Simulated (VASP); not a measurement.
# GW-BSE spectrum of LiF (Griceite)

Wanted: the lowest vertical excitons of LiF (Griceite) and its absorption. The cell is of the rock-salt type, one of the forms listed for this formula. The start is a cell from a database of measured crystal structures.

Main program and level: VASP 6.6.1; PBE; plane waves and PAW (F_GW, Li_GW), in the first sound run; inputs show where later runs differ.

## 1. The starting structure

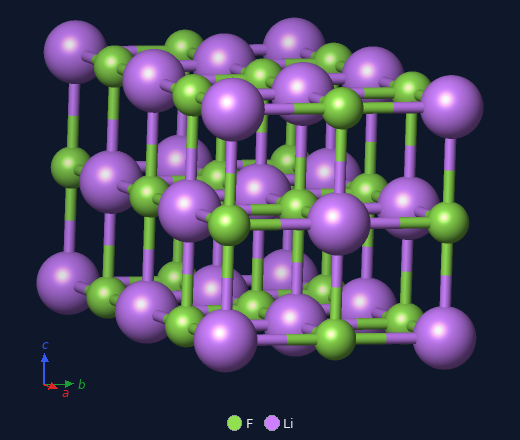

The starting structure, seen slightly off an axis (fluorine green, lithium purple). 2×1×1 cells are drawn. This picture shows the conventional cell, with its axes. Some periodic images of atoms are drawn too.

Structure file:

```cif
data_structure
_symmetry_space_group_name_H-M 'P 1'
_symmetry_Int_Tables_number 1
_cell_length_a 2.8482
_cell_length_b 2.8482
_cell_length_c 2.8482
_cell_angle_alpha 60.000
_cell_angle_beta 60.000
_cell_angle_gamma 60.000
_cell_volume 16.34
loop_
_atom_site_label
_atom_site_type_symbol
_atom_site_fract_x
_atom_site_fract_y
_atom_site_fract_z
_atom_site_occupancy
F1 F 0.50000 0.50000 0.50000 1
Li2 Li 0.00000 0.00000 0.00000 1
```

## 2. Ground state

The orbitals come from a self-consistent PBE run with a tight EDIFF and a narrow smearing. KPOINTS_OPT adds the bands along a path, which shows whether the mesh holds the band edges.

Input file INCAR:

```
SYSTEM = LiF
PREC = Accurate
ENCUT = 520
EDIFF = 1E-08
NELM = 100
ISMEAR = 0
SIGMA = 0.01
LREAL = .FALSE.
ALGO = Normal
GGA = PE
NBANDS = 10
LORBIT = 11
LWAVE = .TRUE.
LCHARG = .FALSE.
KPAR = 8
```

Input file POSCAR:

```
LiF
1.0
    0.0000000000      2.0140000000      2.0140000000
    2.0140000000      0.0000000000      2.0140000000
    2.0140000000      2.0140000000      0.0000000000
F Li
1 1
Direct
    0.5000000000      0.5000000000      0.5000000000
    0.0000000000      0.0000000000      0.0000000000
```

Input file KPOINTS:

```
Automatic mesh
0
Gamma
6 6 6
0 0 0
```

Input file KPOINTS_OPT:

```
Line mode
12
Line-mode
Reciprocal
  0.00000000   0.00000000   0.00000000 GAMMA
  0.50000000   0.00000000   0.50000000 X

  0.50000000   0.00000000   0.50000000 X
  0.50000000   0.25000000   0.75000000 W

  0.50000000   0.25000000   0.75000000 W
  0.37500000   0.37500000   0.75000000 K

  0.37500000   0.37500000   0.75000000 K
  0.00000000   0.00000000   0.00000000 GAMMA

  0.00000000   0.00000000   0.00000000 GAMMA
  0.50000000   0.50000000   0.50000000 L

  0.50000000   0.50000000   0.50000000 L
  0.62500000   0.25000000   0.62500000 U

  0.62500000   0.25000000   0.62500000 U
  0.50000000   0.25000000   0.75000000 W

  0.50000000   0.25000000   0.75000000 W
  0.50000000   0.50000000   0.50000000 L

  0.50000000   0.50000000   0.50000000 L
  0.37500000   0.37500000   0.75000000 K

  0.62500000   0.25000000   0.62500000 U
  0.50000000   0.00000000   0.50000000 X
```

Potentials, in the order of the species: F_GW and Li_GW (PBE family, release 64).

Run with:

```console
$ mpirun -np 8 vasp_std
```

What it wrote:

```text
[banner, memory and clock lines left out]
running    8 mpi-ranks, on    1 nodes
 distrk:  each k-point on    1 cores,    8 groups
 distr:  one band on    1 cores,    1 groups

 POSCAR found type information on POSCAR F Li
 POSCAR found :  2 types and       2 ions
|                                                                             |
|           W    W    AA    RRRRR   N    N  II  N    N   GGGG   !!!           |
|           W    W   A  A   R    R  NN   N  II  NN   N  G    G  !!!           |
|           W    W  A    A  R    R  N N  N  II  N N  N  G       !!!           |
|           W WW W  AAAAAA  RRRRR   N  N N  II  N  N N  G  GGG   !            |
|           WW  WW  A    A  R   R   N   NN  II  N   NN  G    G                |
|           W    W  A    A  R    R  N    N  II  N    N   GGGG   !!!           |
|                                                                             |
|     For optimal performance we recommend to set                             |
|       NCORE = 2 up to number-of-cores-per-socket                            |
|     NCORE specifies how many cores store one orbital (NPAR=cpu/NCORE).      |
|     This setting can greatly improve the performance of VASP for DFT.       |
|     The default, NCORE=1 might be grossly inefficient on modern             |
|     multi-core architectures or massively parallel machines. Do your        |
|     Unfortunately you need to use the default for GW and RPA                |
|     calculations (for HF NCORE is supported but not extensively tested      |
|     yet).                                                                   |
|                                                                             |

 LDA part: xc-table for (Slater+PW92), standard interpolation
 POSCAR, INCAR and KPOINTS ok, starting setup
 FFT: planning ... GRIDC
 FFT: planning ... GRID_SOFT
 FFT: planning ... GRID
 WAVECAR not read
 entering main loop
       N       E                     dE             d eps       ncg     rms          rms(c)
DAV:   1     0.224464924688E+02    0.22446E+02   -0.55746E+03   328   0.769E+02
DAV:   2    -0.939593894826E+01   -0.31842E+02   -0.31374E+02   372   0.163E+02
DAV:   3    -0.100887922563E+02   -0.69285E+00   -0.69255E+00   362   0.228E+01
DAV:   4    -0.100909874008E+02   -0.21951E-02   -0.21951E-02   370   0.141E+00
DAV:   5    -0.100909961658E+02   -0.87649E-05   -0.87649E-05   384   0.819E-02    0.436E+00
DAV:   6    -0.960515747984E+01    0.48584E+00   -0.26946E+00   362   0.113E+01    0.147E+00
DAV:   7    -0.960869340419E+01   -0.35359E-02   -0.12635E-02   356   0.115E+00    0.892E-01
DAV:   8    -0.961437390430E+01   -0.56805E-02   -0.12334E-02   354   0.131E+00    0.930E-02
DAV:   9    -0.961452299665E+01   -0.14909E-03   -0.93670E-04   384   0.233E-01    0.493E-02
DAV:  10    -0.961451573524E+01    0.72614E-05   -0.25916E-04   368   0.115E-01    0.219E-03
DAV:  11    -0.961451674874E+01   -0.10135E-05   -0.21614E-06   358   0.151E-02    0.113E-03
DAV:  12    -0.961451677091E+01   -0.22168E-07   -0.68258E-08   378   0.300E-03    0.394E-04
DAV:  13    -0.961451680373E+01   -0.32826E-07   -0.19234E-08   364   0.111E-03    0.204E-04
DAV:  14    -0.961451683511E+01   -0.31375E-07   -0.16440E-09   236   0.372E-04    0.210E-05
DAV:  15    -0.961451683547E+01   -0.36346E-09   -0.44001E-11   230   0.648E-05
   1 F= -.96145168E+01 E0= -.96145168E+01  d E =-.728989-151
 Start KPOINTS_OPT (optional k-point list driver)
k-point batch [1-16\120]
       N       E                     dE             ncg
DAV:   1    -0.639131217703E+03   -0.53323E+04      376
DAV:   2    -0.112762733829E+04   -0.48850E+03      372
DAV:   3    -0.113641001368E+04   -0.87827E+01      378
DAV:   4    -0.113643537132E+04   -0.25358E-01      390
DAV:   5    -0.113643546062E+04   -0.89293E-04      378
DAV:   6    -0.113643546109E+04   -0.47556E-06      392
DAV:   7    -0.113643546109E+04   -0.27039E-08      346
[...]
k-point batch [113-120\120]
       N       E                     dE             ncg
DAV:   1     0.293082857611E+04   -0.34090E+04      176
DAV:   2     0.268433870781E+04   -0.24649E+03      174
DAV:   3     0.267723828658E+04   -0.71004E+01      190
DAV:   4     0.267720848762E+04   -0.29799E-01      176
DAV:   5     0.267720837415E+04   -0.11347E-03      182
DAV:   6     0.267720837360E+04   -0.55520E-06      176
DAV:   7     0.267720837359E+04   -0.31896E-08      174
 writing wavefunctions
```

Elapsed: 4.4 s, on 8 MPI ranks of Intel Xeon Platinum 8375C at 2.90GHz (Ice Lake), shared host; peak memory 1.1 GiB.

Lines that name or quote the potential files are left out of all logs, and their timing lines are given in words.

From OUTCAR (step 2):

```text
ion  position               nearest neighbor table
   1  0.500  0.500  0.500-   2 2.01   2 2.01   2 2.01   2 2.01   2 2.01   2 2.01
   2  0.000  0.000  0.000-   1 2.01   1 2.01   1 2.01   1 2.01   1 2.01   1 2.01

  LATTYP: Found a face centered cubic cell.
 ALAT       =     4.0280000000

 Subroutine GETGRP returns: Found 48 space group operations
 (whereof 48 operations were pure point group operations)

The static configuration has the point symmetry O_h .

 Found     16 irreducible k-points:

   k-points           NKPTS =     16   k-points in BZ     NKDIM =     16   number of bands    NBANDS=     10

   dimension x,y,z NGX =    24 NGY =   24 NGZ =   24
   dimension x,y,z NGXF=    48 NGYF=   48 NGZF=   48

   ENCUT  =  520.0 eV  38.22 Ry    6.18 a.u.   5.30  5.30  5.30*2*pi/ulx,y,z

   NELECT =       8.0000    total number of electrons

 k-points in reciprocal lattice and weights: Automatic mesh
   0.00000000  0.00000000  0.00000000       0.005
   0.16666667  0.00000000  0.00000000       0.037
   0.33333333  0.00000000  0.00000000       0.037
   0.50000000  0.00000000  0.00000000       0.019
   0.16666667  0.16666667  0.00000000       0.028
   0.33333333  0.16666667  0.00000000       0.111
   0.50000000  0.16666667  0.00000000       0.111
  -0.33333333  0.16666667  0.00000000       0.111
  -0.16666667  0.16666667  0.00000000       0.056
[...]
-0.33333333  0.33333333  0.16666667       0.111
  -0.33333333  0.50000000  0.16666667       0.056

 average (electrostatic) potential at core
       1-114.5834       2  -3.4724

 E-fermi :  -3.0199

 k-point     1 :       0.0000    0.0000    0.0000
  band No.  band energies     occupation
      1     -23.2274      2.00000
      2      -3.2039      2.00000
      3      -3.2039      2.00000
      4      -3.2039      2.00000
      5       5.8447      0.00000
      6      20.7341      0.00000
      7      20.7341      0.00000
      8      20.7341      0.00000
      9      21.1180      0.00000
    ...

 k-point     2 :       0.1667    0.0000    0.0000
  band No.  band energies     occupation
      1     -23.1136      2.00000
      2      -3.9352      2.00000
      3      -3.2659      2.00000
      4      -3.2659      2.00000
      5       6.5639      0.00000
      6      16.3324      0.00000
      7      18.4810      0.00000
      8      18.4810      0.00000
      9      22.8309      0.00000
    ...

 k-point     3 :       0.3333    0.0000    0.0000
  band No.  band energies     occupation
      1     -22.8723      2.00000
      2      -5.1839      2.00000
      3      -3.3847      2.00000
      4      -3.3846      2.00000
      5       7.4620      0.00000
      6      13.8552      0.00000
      7      16.4348      0.00000
      8      16.4348      0.00000
      9      25.0821      0.00000
    ...

  Total       -0.0782132     -0.0782132     -0.0782132      0.0000000     -0.0000000      0.0000000
  in kB       -7.6697650     -7.6697650     -7.6697650      0.0000000     -0.0000000      0.0000000
  external PRESSURE =      -7.6697650 kB  Pullay stress =       0.0000000 kB

  energy-cutoff  :      520.00
  volume of cell :       16.34
      direct lattice vectors                 reciprocal lattice vectors
     0.000000000  2.014000000  2.014000000    -0.248262165  0.248262165  0.248262165
     2.014000000  0.000000000  2.014000000     0.248262165 -0.248262165  0.248262165
     2.014000000  2.014000000  0.000000000     0.248262165  0.248262165 -0.248262165

 POSITION                                       TOTAL-FORCE (eV/Angst)
 -----------------------------------------------------------------------------------
      2.01400      2.01400      2.01400         0.000000      0.000000      0.000000
      0.00000      0.00000      0.00000        -0.000000     -0.000000      0.000000
 -----------------------------------------------------------------------------------
    total drift:                               -0.000000     -0.000000      0.000000

  FREE ENERGIE OF THE ION-ELECTRON SYSTEM (eV)
  ---------------------------------------------------
  free  energy   TOTEN  =        -9.6145168355 eV

  energy  without entropy=       -9.6145168355  energy(sigma->0) =       -9.61451684

 total charge
# of ion       s       p       d       tot
------------------------------------------
    1        1.681   4.196   0.000   5.877
    2        0.117   0.250   0.096   0.463
--------------------------------------------------
tot          1.798   4.447   0.096   6.341

[... 3 further parts left out ...]
```

Numbers from this step:

```
free energy (TOTEN)               : -9.615 eV
Fermi energy                      : -3.020 eV
pressure                          : -0.7670 GPa
least gap on mesh and path        : 9.046 eV
least direct gap on mesh and path : 9.049 eV
```

The highest empty bands on the path are converged less tightly, to about 0.1 eV. Electronic bands along the path, in eV, zero at the valence-band top; v1 is the highest filled band, c1 the lowest empty one:

```tsv
point	v3	v2	v1	c1	c2
Γ	0.00	0.00	0.00	9.05	23.93
X	-3.02	-1.01	-1.01	14.81	16.46
W	-2.09	-2.09	-0.81	15.05	15.05
K	-2.51	-1.57	-0.74	14.47	14.90
Γ	0.00	0.00	0.00	9.05	23.93
L	-2.54	-0.24	-0.24	10.76	16.71
U	-2.51	-1.57	-0.74	14.47	14.90
W	-2.09	-2.09	-0.81	15.05	15.05
L	-2.54	-0.24	-0.24	10.76	16.71
K	-2.51	-1.57	-0.74	14.47	14.90
jump to U	-2.51	-1.57	-0.74	14.47	14.90
X	-3.02	-1.01	-1.01	14.81	16.46
```

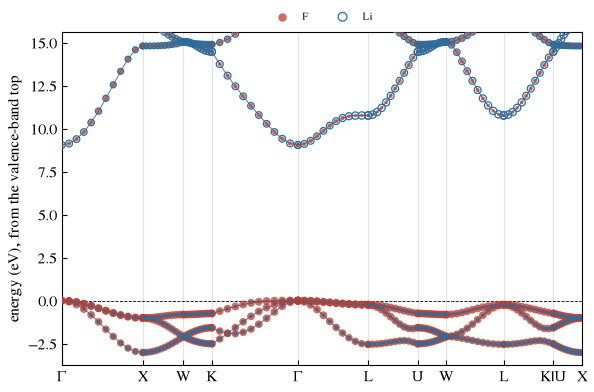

Electronic bands along the path; dots are coloured as in the legend, and their area grows with the weight.

The cell has a gap of 9.05 eV on mesh and path.

## 3. Empty bands

ALGO = Exact makes the empty bands from the converged ground state in one step. LOPTICS writes the k-derivatives of the orbitals (WAVEDER), which give the long-wavelength limit of the screening.

Input file INCAR:

```
SYSTEM = LiF
PREC = Accurate
ENCUT = 520
ISMEAR = 0
SIGMA = 0.01
LREAL = .FALSE.
GGA = PE
NBANDS = 40
ALGO = Exact
NELM = 1
LWAVE = .TRUE.
LCHARG = .FALSE.
LOPTICS = .TRUE.
NEDOS = 1000
CSHIFT = 0.1
```

POSCAR is that of step 2.

KPOINTS is that of step 2.

Run with:

```console
$ mpirun -np 8 vasp_std
```

What it wrote:

```text
[banner, memory and clock lines left out]
running    8 mpi-ranks, on    1 nodes
 distrk:  each k-point on    8 cores,    1 groups
 distr:  one band on    1 cores,    8 groups

 POSCAR found type information on POSCAR F Li
 POSCAR found :  2 types and       2 ions
 [... a notice as in an earlier step ...]

 LDA part: xc-table for (Slater+PW92), standard interpolation
 found WAVECAR, reading the header
  number of bands has changed, file:    10 present:    40
  trying to continue reading WAVECAR, but it might fail
 POSCAR, INCAR and KPOINTS ok, starting setup
 FFT: planning ... GRIDC
 FFT: planning ... GRID_SOFT
 FFT: planning ... GRID
 reading WAVECAR
 random initialization beyond band           10
 the WAVECAR file was read successfully
 initial charge from wavefunction
 entering main loop
       N       E                     dE             d eps       ncg     rms          rms(c)
DIA:   1    -0.961451683502E+01   -0.96145E+01    0.00000E+00     0   0.000E+00
   1 F= -.96145168E+01 E0= -.96145168E+01  d E =-.240598E-35
 writing wavefunctions
 optical routines
 imaginary and real dielectric function
 recalculating local potential from charge density
 direction            1
 direction            2
 direction            3
```

The job ended after 2.6 s (8 MPI ranks; peak memory 0.9 GiB; 15 s of CPU time).

OUTCAR, selected parts (step 3):

```text
The static configuration has the point symmetry O_h .

 Found     16 irreducible k-points:

   k-points           NKPTS =     16   k-points in BZ     NKDIM =     16   number of bands    NBANDS=     40

   NELECT =       8.0000    total number of electrons

 E-fermi :  -3.1187

  Total       -0.0782229     -0.0782229     -0.0782229      0.0000000     -0.0000000      0.0000000
  in kB       -7.6707224     -7.6707224     -7.6707224      0.0000000     -0.0000000      0.0000000
  external PRESSURE =      -7.6707224 kB  Pullay stress =       0.0000000 kB

 POSITION                                       TOTAL-FORCE (eV/Angst)
 -----------------------------------------------------------------------------------
      2.01400      2.01400      2.01400         0.000000      0.000000      0.000000
      0.00000      0.00000      0.00000        -0.000000     -0.000000     -0.000000
 -----------------------------------------------------------------------------------
    total drift:                               -0.000000     -0.000000      0.000000

  FREE ENERGIE OF THE ION-ELECTRON SYSTEM (eV)
  ---------------------------------------------------
  free  energy   TOTEN  =        -9.6145168350 eV

  energy  without entropy=       -9.6145168350  energy(sigma->0) =       -9.61451684

 plasma frequency squared (from intraband transitions) (eV^2)
  --------------------------------------------------------------------------------------
       0.000      -0.000      -0.000
      -0.000       0.000       0.000
      -0.000       0.000       0.000

[... 14 parts as in an earlier step ...]
```

WAVECAR now holds 40 bands for 8 electrons. Its independent-particle dielectric tensor has xx, yy, zz = 2.0, 2.0, 2.0 on this mesh, which isn't tested for convergence in mesh or bands and lacks local fields.

(Part 1 of 3 ends here.)

[Lines on the potential files, build, host, timing and source positions are cut from VASP's logs without a mark.]

[Logs are printed without paths, hosts, clocks, repeated set-up lines and the standing remarks that a program may print on its own settings, such as how far it seeks lower states.]

[Hosts, paths, dates, database ids (printed as entryN), source tags and the programs' standing remarks are cut or masked in the printed files.]

[Pressures printed for these runs are not shown converged in the cutoff: they can be off by several GPa and have the wrong sign.]

[In band tables of VASP the shares of atoms and orbitals are scaled to a sum of 1 inside the atoms' spheres.]
